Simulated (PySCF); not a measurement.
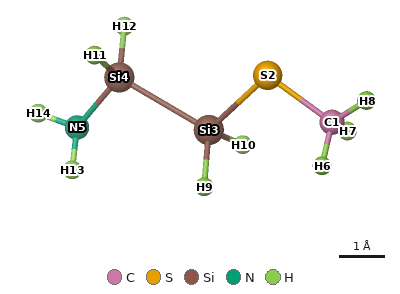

CH9NSSi2, before the relaxation. The picture is a ball-and-stick view, seen at a tilt.

The start comes from GFN2-xTB. Its atoms were then displaced at random by about 0.01 Å.

All numbers below come from PBE0-D3(BJ)/def2-SVP geometry optimisation, gas phase in PySCF 2.14.0, density-fitted response routines.

```xyz
14

C    -3.1176   -0.1359   -0.0655
S    -1.6987   -0.9003    0.6964
Si   -0.1424    0.2451   -0.2378
Si    1.9173   -0.6097    0.4788
N     3.0226    0.4416   -0.2686
H    -3.1709    0.9456    0.1979
H    -3.0731   -0.2246   -1.1481
H    -4.0015   -0.6128    0.3077
H    -0.4291    1.6486    0.1450
H    -0.4303    0.1734   -1.6533
H     1.9921   -0.7180    1.9580
H     2.2353   -1.9258   -0.0568
H     2.9049    1.4538   -0.1437
H     3.9844    0.2038   -0.2177
```

**What does the optimiser find from here?**

Over 7 geometry steps the energy falls by 0.233 eV. The largest move after the best rigid fit is that of H13, 0.22 Å. By element the largest moves are H 0.22 Å, N 0.14 Å, C 0.09 Å, Si 0.07 Å, S 0.04 Å. Near-neighbour distances that change, for instance: Si3–H10 1.446 → 1.499 Å, C1–S2 1.783 → 1.822 Å, Si4–H12 1.456 → 1.495 Å, Si4–N5 1.699 → 1.736 Å. Among the angles between lasting bonds that change: S2–Si3–H9 104.6° → 110.7°, Si4–Si3–H10 117.2° → 111.3°, Si4–Si3–H9 115.9° → 110.5°. The run took 46 s on 1 thread of Arm Neoverse V2, on a shared host.

Step by step:

```tsv
step	E − E(0), eV
0	0.0000
1	-0.2118
2	-0.2256
3	-0.2299
4	-0.2311
5	-0.2321
6	-0.2326
7	-0.2328
```

The structure at the end:

```xyz
14

C    -3.1880   -0.1441   -0.0115
S    -1.6845   -0.8682    0.7191
Si   -0.1676    0.2491   -0.3066
Si    1.9028   -0.5737    0.4244
N     3.1212    0.5016   -0.1870
H    -3.2646    0.9289    0.2149
H    -3.2171   -0.2969   -1.0998
H    -4.0439   -0.6633    0.4415
H    -0.2899    1.7145   -0.0014
H    -0.3165    0.1088   -1.7916
H     1.8398   -0.7430    1.9173
H     2.1555   -1.9266   -0.1585
H     3.0544    1.4924    0.0180
H     4.0915    0.2053   -0.1867
```

The end point in the same view:

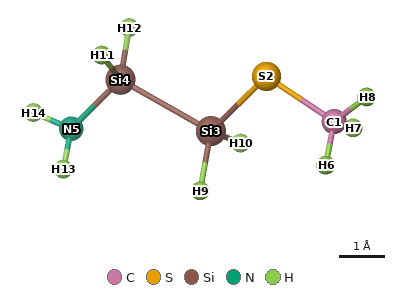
